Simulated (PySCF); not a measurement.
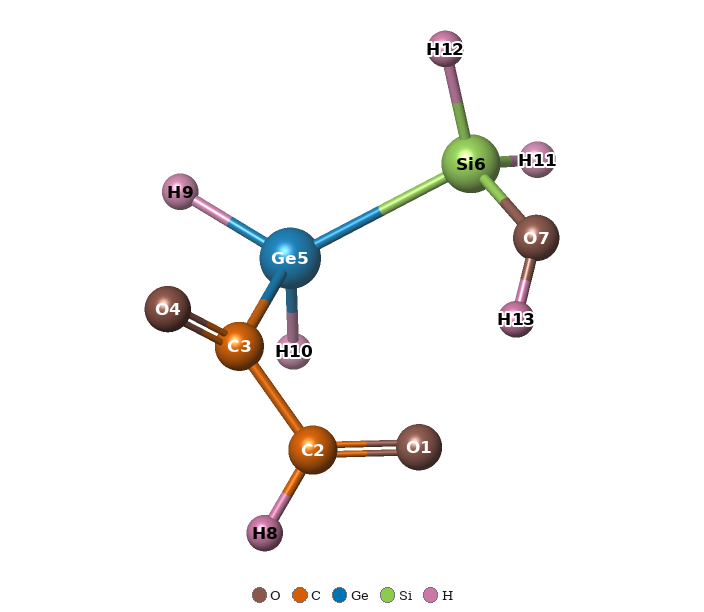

The geometry was computed by an optimisation with GFN2-xTB. No frequency run is at hand to confirm it as a minimum. Properties computed with B3LYP/pcJ-1 (pcSseg-1 on Ge) indirect spin-spin coupling, non-relativistic, gas phase (PySCF 2.14.0). Isotopes: 13C, 1H, 17O, 29Si.

Give the spin–spin coupling constants of these pairs, with the number of bonds between them: Si6/H12, Si6/H11, Si6/H10, Si6/H9, Si6/H13, C2/Si6, O4/Si6.

```json
{"pair": "Si6, H12", "bonds apart": "1", "J (Hz)": "−260.6"}
{"pair": "Si6, H11", "bonds apart": "1", "J (Hz)": "−248.5"}
{"pair": "Si6, H10", "bonds apart": "2", "J (Hz)": "−7.9"}
{"pair": "Si6, H9", "bonds apart": "2", "J (Hz)": "−15.2"}
{"pair": "Si6, H13", "bonds apart": "2", "J (Hz)": "−2.2"}
{"pair": "C2, Si6", "bonds apart": "3", "J (Hz)": "−0.7"}
{"pair": "O4, Si6", "bonds apart": "3", "J (Hz)": "1.2"}
```

The geometry is semi-empirical. Around Ge, Si such bond lengths and angles can be off by a tenth of an ångström or more and by several degrees, and values that hang on the shape move with them.

Timing: the PySCF run behind this (13 atoms in its input) needed 2.3 min on one thread of Arm Neoverse N1, with a peak memory of 1.2 GiB. The host was shared with other jobs, which can slow a run.
